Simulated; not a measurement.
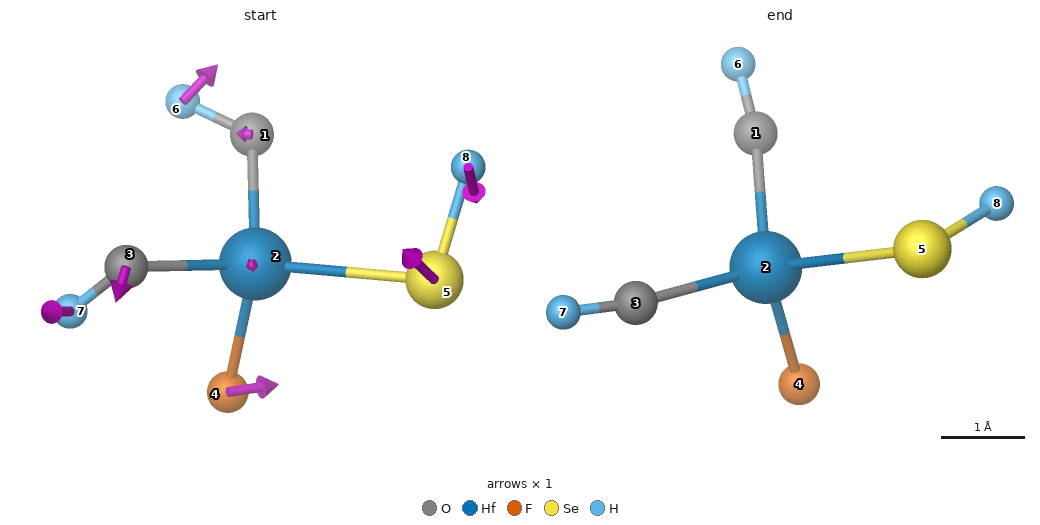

The structure of HfH3SeO2F before (left) and after (right) a relaxation, at one scale. The purple arrows give the displacements, at their true length.

The picture is a ball-and-stick view, seen at a tilt.

The start comes from GFN2-xTB.

Method: RKS PBE0-D4/def2-TZVP.

Input file:
```yaml
crystal:
  periodic: [false, false, false]
  atoms:
    - {symbol: O, position_ang: [-0.901210, 1.285790, 0.590440]}
    - {symbol: Hf, position_ang: [-0.082580, -0.293060, 0.065940]}
    - {symbol: O, position_ang: [1.693870, -0.172600, 0.575950]}
    - {symbol: F, position_ang: [-0.522340, -1.765570, 1.120800]}
    - {symbol: Se, position_ang: [-0.627700, -0.761530, -2.274940]}
    - {symbol: H, position_ang: [-0.576630, 1.784790, 1.346530]}
    - {symbol: H, position_ang: [1.844150, -0.616310, 1.418550]}
    - {symbol: H, position_ang: [-0.827560, 0.538480, -2.843260]}
basis:
  gaussian: {orbitals: def2-TZVP}
hamiltonian: {xc: pbe0, dispersion: d4}
relax: {f_tol: 0.005, max_steps: 150}
```

Run as
```bash
dft run in.yaml --threads 4 --pin off --events-out ev --progress --plain --max-ram 10444MiB
```

> Describe what moved and what it gained.

Se5 moves most after the best rigid fit: 0.80 Å. Largest moves by element: Se 0.80 Å, H 0.79 Å, F 0.69 Å, O 0.46 Å, Hf 0.13 Å. Near-neighbour distances that change, for instance: Hf2–Se5 2.449 → 2.603 Å, O1–Hf2 1.854 → 1.906 Å, Hf2–O3 1.852 → 1.903 Å, Hf2–F4 1.864 → 1.911 Å. Among the angles between lasting bonds that change: Hf2–O3–H7 111.1° → 168.5°, Hf2–O1–H6 121.0° → 169.0°, O3–Hf2–Se5 119.3° → 105.2°. Among other motions, groups turn about Hf2–Se5 by about 80°. After 21 accepted moves (24 points after the start) the energy has fallen by 86.9 kJ/mol. Largest force component: 2.8 eV/Å at the start, 0.0022 eV/Å at the end. The line search rejected the trial steps at points 9, 14, 16 of the run, counted from 0.

Timing: the PBE0-D4/def2-TZVP relaxation behind this (8 atoms in its input) took 2.2 min on 4 threads of Intel Xeon Platinum 8259CL. The host was shared with other jobs. The program was a development build.
